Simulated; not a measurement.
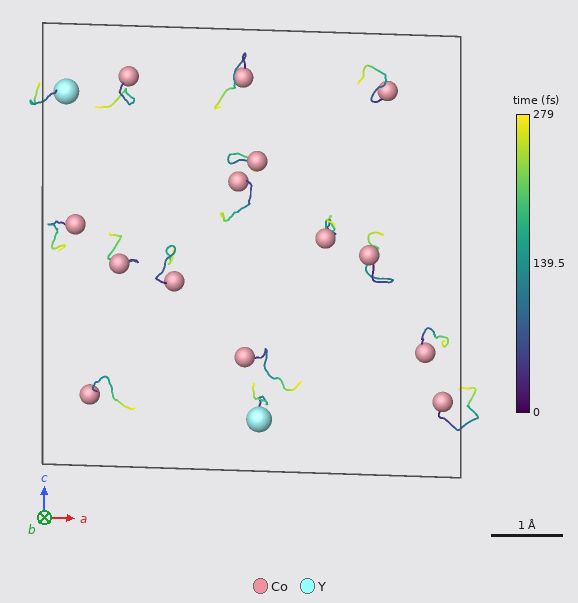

Molecular dynamics of an amorphous cell of composition YCo7 (16 atoms in the cell), 279 fs long. It starts from the last geometry of an earlier run, with fresh velocities. Lines trace each atom's path, coloured by time; spheres stand at the starting positions. Seen along the b axis in the simulation cell.

Method: DFT PBE, scalar-relativistic, plane waves, PAW. Set-up: plane-wave cutoff 420 eV; k-point mesh 1 × 1 × 1; Fermi-Dirac smearing 0.0888 eV; set temperature 1030 K; time step 3 fs.

Input file:
```yaml
crystal:
  lattice:
    - [5.957029, 0.039877, -0.099824]
    - [0.039877, 5.950687, 0.045417]
    - [-0.099824, 0.045417, 6.28073]
  atoms:
    - { symbol: Co, position: [0.7813025494, 0.1710911766, 0.4978785444] }
    - { symbol: Co, position: [0.8251327914, 0.5178049124, 0.871414811] }
    - { symbol: Co, position: [0.9152223633, 0.8566111383, 0.2807700648] }
    - { symbol: Co, position: [0.4796923756, 0.6747492069, 0.8911355831] }
    - { symbol: Co, position: [0.6765902657, 0.6898541744, 0.53246946] }
    - { symbol: Co, position: [0.4684116687, 0.3635439466, 0.6551237899] }
    - { symbol: Co, position: [0.3150455724, 0.8107578876, 0.4241379682] }
    - { symbol: Co, position: [0.483447643, 0.559904986, 0.2575108771] }
    - { symbol: Co, position: [0.9567816611, 0.2116784163, 0.1706056298] }
    - { symbol: Co, position: [0.2059889031, 0.4226882843, 0.8855698587] }
    - { symbol: Co, position: [0.0786563246, 0.4968808088, 0.5459904055] }
    - { symbol: Co, position: [0.513404808, 0.9631904381, 0.7026632858] }
    - { symbol: Co, position: [0.1835869636, 0.1568523309, 0.4599265975] }
    - { symbol: Co, position: [0.1129119666, 0.5884276969, 0.1614331632] }
    - { symbol: "Y", position: [0.5178291085, 0.1139118625, 0.1173975886] }
    - { symbol: "Y", position: [0.0569122792, 0.9366386403, 0.846465837] }
  symmetry: { detect: false }
basis:
  ecutwfc: 420
  xc_grid: 1
kpoints:
  mp_grid: { grid: [1, 1, 1], shift: [0.25, 0.25, 0.25] }
hamiltonian:
  xc: pbe
scf:
  occupations: { method: fermi_dirac, width: 0.0888 }
  lower_state_search: "off"
  convergence: { dr2_threshold: 1.0e-05 }
output:
  forces: true
  stress: true
md:
  timestep: 3.0
  n_steps: 93
  ensemble: nvt_langevin
  friction: 0.03
  temperature: 1030.0
  initial_velocities: maxwell_boltzmann
  seed: 28311
```

Launched with:
```bash
dft run input.yaml --threads 2 --pin off --max-ram 5120MiB --backend cpu --events-out ev --progress --plain --runs-dir out
```

> Describe the motion.

In the second half of the run the atoms are, in the root-mean-square, this far from where they began (common drift taken out): Y 0.47 Å, Co 0.46 Å. Against the typical shortest distance between atoms in the first frame, about 2.2 Å these are large excursions, but over 279 fs one can't yet tell strong vibration from the start of diffusion.

Limits of the set-up: the k-point mesh may be coarse for a cell with partly filled bands; the periodic images lie only 6.0 Å apart, so the values are limited by the cell's size.

Timing: the PBE dynamics run behind this (16 atoms in its input) took 4.1 min on 2 threads of Arm Neoverse V1, with a peak memory of 0.49 GiB. The host was shared, and the program was a development build.
